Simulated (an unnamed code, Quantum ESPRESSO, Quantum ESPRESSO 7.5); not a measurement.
# Evanescent states of AlP, zinc blende type, lattice constant set to 5.265 Å

Aim: how fast states decay in the gap of AlP, zinc blende type, lattice constant set to 5.265 Å.

Main program and level: Quantum ESPRESSO 7.5; plane-wave DFT, LDA, GBRV ultrasoft pseudopotentials (cross-check by the unnamed code with PAW datasets).

The structure was built from a prototype and need not be the compound's stable phase.

## 1. Set-up

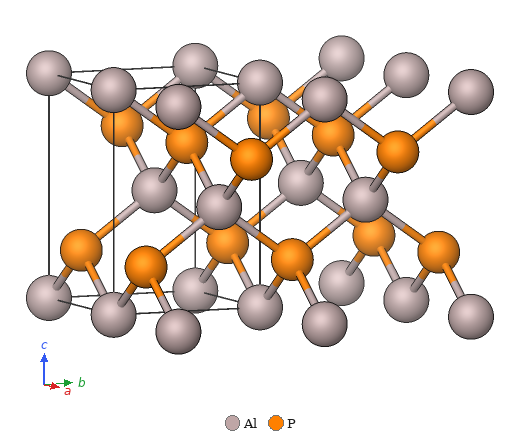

Start, viewed from the side, with the c axis up; aluminium light grey, phosphorus orange. 2×2×1 cells are drawn. Some periodic images of atoms are drawn too.

## 2. Ground state

pwcond needs a cell whose third axis lies along the current and stands perpendicular to the other two.

Input file scf.in:

```
&control
  prefix = 'scf'
  outdir = './out'
  pseudo_dir = './pseudo'
  calculation = 'scf'
  tprnfor = .true.
/
&system
  ibrav = 0
  nat = 4
  ntyp = 2
  ecutwfc = 40
  ecutrho = 200
  occupations = 'fixed'
  nbnd = 12
/
&electrons
  conv_thr = 1e-09
  mixing_beta = 0.6
  electron_maxstep = 120
/
ATOMIC_SPECIES
  Al  26.9815  al_lda_v1.uspp.F.UPF
  P   30.9738  p_lda_v1.5.uspp.F.UPF
CELL_PARAMETERS angstrom
  3.72291720294717 0.00000000000000 0.00000000000000
  0.00000000000000 3.72291720294717 0.00000000000000
  0.00000000000000 0.00000000000000 5.26500000000000
ATOMIC_POSITIONS crystal
  Al  0.000000000000 0.000000000000 0.000000000000
  P   0.500000000000 0.000000000000 0.250000000000
  Al  0.500000000000 0.500000000000 0.500000000000
  P   0.000000000000 0.500000000000 0.750000000000
K_POINTS automatic
  6 6 6 0 0 0
```

The run is started by

```sh
$ OMP_NUM_THREADS=1 mpirun -n 2 pw.x -nk 2 -in scf.in > scf.out
```

Log:

```text
Program PWSCF v.7.5 starts
[citation notice left out]

     Parallel version (MPI & OpenMP), running on       2 processor cores
     Number of MPI processes:                 2
     Threads/MPI process:                     1

     MPI processes distributed on     1 nodes
[...]
Current dimensions of program PWSCF are:
     Max number of different atomic species (ntypx) = 10
     Max number of k-points (npk) =  40000
     Max angular momentum in pseudopotentials (lmaxx) =  4
     Found identity + ( -0.5000 -0.5000 -0.5000) symmetry
     This is a supercell, fractional translations are disabled
     Message from routine setup:
     using ibrav=0 with symmetry is DISCOURAGED, use correct ibrav instead

     K-points division:     npool     =       2
     Subspace diagonalization in iterative solution of the eigenvalue problem:
     a serial algorithm will be used

     G-vector sticks info
     --------------------
     sticks:   dense  smooth     PW     G-vecs:    dense   smooth      PW
     Sum         793     633    193                23557    16809    2887

     Using Slab Decomposition

     bravais-lattice index     =            0
     lattice parameter (alat)  =       7.0353  a.u.
     unit-cell volume          =     492.4495 (a.u.)^3
     number of atoms/cell      =            4
     number of atomic types    =            2
     number of electrons       =        16.00
     number of Kohn-Sham states=           12
     kinetic-energy cutoff     =      40.0000  Ry
     charge density cutoff     =     200.0000  Ry
     scf convergence threshold =      1.0E-09
     mixing beta               =       0.6000
     number of iterations used =            8  plain     mixing
     Exchange-correlation=  SLA  PZ   NOGX NOGC
                           (   1   1   0   0   0   0   0)

     celldm(1)=   7.035294  celldm(2)=   0.000000  celldm(3)=   0.000000
     celldm(4)=   0.000000  celldm(5)=   0.000000  celldm(6)=   0.000000

     crystal axes: (cart. coord. in units of alat)
               a(1) = (   1.000000   0.000000   0.000000 )
               a(2) = (   0.000000   1.000000   0.000000 )
               a(3) = (   0.000000   0.000000   1.414214 )

     reciprocal axes: (cart. coord. in units 2 pi/alat)
               b(1) = (  1.000000  0.000000  0.000000 )
               b(2) = (  0.000000  1.000000  0.000000 )
               b(3) = (  0.000000  0.000000  0.707107 )

     PseudoPot. # 1 for Al read from file:
     ./pseudo/al_lda_v1.uspp.F.UPF
     Pseudo is Ultrasoft + core correction, Zval =  3.0
     Generated by new atomic code, or converted to UPF format
     Using radial grid of  893 points,  3 beta functions with:
                l(1) =   0
                l(2) =   1
                l(3) =   2
     Q(r) pseudized with  8 coefficients,  rinner =    0.900   0.900   0.900
                                                       0.900   0.900

     PseudoPot. # 2 for P  read from file:
     ./pseudo/p_lda_v1.5.uspp.F.UPF
     Pseudo is Ultrasoft + core correction, Zval =  5.0
     Generated by new atomic code, or converted to UPF format
     Using radial grid of  903 points,  6 beta functions with:
                l(1) =   0
                l(2) =   0
                l(3) =   1
                l(4) =   1
                l(5) =   2
                l(6) =   2
     Q(r) pseudized with  8 coefficients,  rinner =    1.300   1.300   1.300
                                                       1.300   1.300

     atomic species   valence    mass     pseudopotential
     Al                3.00    26.98150     Al( 1.00)
     P                 5.00    30.97380     P ( 1.00)

      8 Sym. Ops. (no inversion) found

   Cartesian axes

     site n.     atom                  positions (alat units)
         1        Al     tau(   1) = (   0.0000000   0.0000000   0.0000000  )
         2        P      tau(   2) = (   0.5000000   0.0000000   0.3535534  )
         3        Al     tau(   3) = (   0.5000000   0.5000000   0.7071068  )
         4        P      tau(   4) = (   0.0000000   0.5000000   1.0606602  )

     number of k points=    40
                       cart. coord. in units 2pi/alat
        k(    1) = (   0.0000000   0.0000000   0.0000000), wk =   0.0092593
        k(    2) = (   0.0000000   0.0000000   0.1178511), wk =   0.0185185
        k(    3) = (   0.0000000   0.0000000   0.2357023), wk =   0.0185185
        k(    4) = (   0.0000000   0.0000000  -0.3535534), wk =   0.0092593
        k(    5) = (   0.0000000   0.1666667   0.0000000), wk =   0.0370370
        k(    6) = (   0.0000000   0.1666667   0.1178511), wk =   0.0740741
        k(    7) = (   0.0000000   0.1666667   0.2357023), wk =   0.0740741
        k(    8) = (   0.0000000   0.1666667  -0.3535534), wk =   0.0370370
        k(    9) = (   0.0000000   0.3333333   0.0000000), wk =   0.0370370
        k(   10) = (   0.0000000   0.3333333   0.1178511), wk =   0.0740741
[...]
k(   40) = (  -0.5000000  -0.5000000  -0.3535534), wk =   0.0092593

     Dense  grid:    23557 G-vectors     FFT dimensions: (  32,  32,  45)

     Smooth grid:    16809 G-vectors     FFT dimensions: (  30,  30,  45)

     Estimated max dynamical RAM per process >      60.06 MB

     Estimated total dynamical RAM >     114.36 MB

     Initial potential from superposition of free atoms

     starting charge      15.9953, renormalised to      16.0000
     Starting wfcs are   16 randomized atomic wfcs

     total cpu time spent up to now is        1.2 secs

     per-process dynamical memory:    28.4 Mb

     Self-consistent Calculation

     iteration #  1     ecut=    40.00 Ry     beta= 0.60
     Davidson diagonalization with overlap
     ethr =  1.00E-02,  avg # of iterations =  3.7

     total cpu time spent up to now is        2.0 secs

     total energy              =     -44.53566167 Ry
     estimated scf accuracy    <       0.19653353 Ry

     iteration #  2     ecut=    40.00 Ry     beta= 0.60
[...]
total energy              =     -44.56970326 Ry
     estimated scf accuracy    <       0.01341809 Ry

     iteration #  3     ecut=    40.00 Ry     beta= 0.60
[...]
total energy              =     -44.57048040 Ry
     estimated scf accuracy    <       0.00134749 Ry

     iteration #  4     ecut=    40.00 Ry     beta= 0.60
[...]
total energy              =     -44.57060012 Ry
     estimated scf accuracy    <       0.00007617 Ry

     iteration #  5     ecut=    40.00 Ry     beta= 0.60
[...]
total energy              =     -44.57064934 Ry
     estimated scf accuracy    <       0.00000833 Ry

     iteration #  6     ecut=    40.00 Ry     beta= 0.60
[...]
total energy              =     -44.57065185 Ry
     estimated scf accuracy    <       0.00000122 Ry

     iteration #  7     ecut=    40.00 Ry     beta= 0.60
[...]
total energy              =     -44.57065246 Ry
     estimated scf accuracy    <       0.00000034 Ry

     iteration #  8     ecut=    40.00 Ry     beta= 0.60
[...]
total energy              =     -44.57065256 Ry
     estimated scf accuracy    <          9.0E-09 Ry

     iteration #  9     ecut=    40.00 Ry     beta= 0.60
[...]
End of self-consistent calculation

          k = 0.0000 0.0000 0.0000 (  2101 PWs)   bands (ev):

    -6.2791  -3.5020   0.1550   3.5510   3.5510   5.9290   5.9294   5.9294
     7.1448   8.1961   9.9430  10.5143

          k = 0.0000 0.0000 0.1179 (  2080 PWs)   bands (ev):

    -6.1623  -3.8548   0.6253   3.6566   3.6566   5.3629   5.6577   5.6577
     7.3487   8.3709  10.1815  10.5385

          k = 0.0000 0.0000 0.2357 (  2072 PWs)   bands (ev):

    -5.8181  -4.5666   1.6795   3.9667   3.9667   4.2069   5.0682   5.0682
     7.9037   8.9352   9.4581  11.0284

          k = 0.0000 0.0000-0.3536 (  2124 PWs)   bands (ev):

    -5.2683  -5.2683   2.9284   2.9284   4.4570   4.4570   4.4570   4.4570
     8.6509   8.6509   9.9509   9.9509

          k = 0.0000 0.1667 0.0000 (  2070 PWs)   bands (ev):

    -6.0473  -3.4860   0.3320   2.5143   3.7405   4.6116   5.3649   5.8764
     7.7511   9.6275  10.4154  10.5555

          k = 0.0000 0.1667 0.1179 (  2099 PWs)   bands (ev):

    -5.9342  -3.7839   0.6294   2.7653   3.8411   3.9250   5.6542   5.6545
     7.9435   9.7710   9.8538  10.9910

[...]
highest occupied, lowest unoccupied level (ev):     5.9294    7.1448

!    total energy              =     -44.57065256 Ry
     estimated scf accuracy    <          4.9E-10 Ry

     The total energy is the sum of the following terms:
     one-electron contribution =       8.81840042 Ry
     hartree contribution      =       3.39181699 Ry
     xc contribution           =     -20.60919245 Ry
     ewald contribution        =     -36.17167752 Ry

     convergence has been achieved in   9 iterations

     Forces acting on atoms (cartesian axes, Ry/au):

     atom    1 type  1   force =     0.00000000    0.00000000    0.00000000
     atom    2 type  2   force =     0.00000000    0.00000000   -0.00000490
     atom    3 type  1   force =     0.00000000    0.00000000    0.00000000
     atom    4 type  2   force =     0.00000000    0.00000000    0.00000490

     Total force =     0.000007     Total SCF correction =     0.000003
     SCF correction compared to forces is large: reduce conv_thr to get better values

[...]
=------------------------------------------------------------------------------=
   JOB DONE.
=------------------------------------------------------------------------------=
```

Wall time 8 s (2 MPI ranks of Intel Xeon Platinum 8488C (Sapphire Rapids), shared host); peak memory 0.21 GiB; 16 s of CPU time.

This step gave:

```
free energy                          : -606.4146 eV
valence top, on the run's zero       : 5.929 eV
conduction bottom, on the run's zero : 7.145 eV
gap by band count                    : 1.215 eV
```

The program's own clock; routines nest. Time by routine:

```csv
routine,wall time (s),calls
PWSCF,7.26,1
electrons,5.93,1
c_bands,4.7,9
cegterg,3.84,180
h_psi,3.2,873
fftw,2.73,15418
vloc_psi,2.67,873
init_run,1.02,1
sum_band,0.95,9
hinit0,0.42,1
calbec,0.39,1133
wfcinit,0.31,1
newd,0.31,10
h_psi:calbec,0.28,873
```

The run needed 9 iterations to bring the estimated error under 1e-09 Ry.

(Continued in part 2 of 3.)

[Logs are printed without paths, hosts, clocks, repeated set-up lines and the standing remarks that a program may print on its own settings, such as how far it seeks lower states.]

[Hosts, paths, dates, database ids (printed as entryN), source tags and the programs' standing remarks are cut or masked in the printed files.]

[Maps of the electrostatic potential energy from the unnamed code leave out the sawtooth potential of an applied field or a dipole correction, so their vacuum need not be flat; planar profiles and work functions include it.]
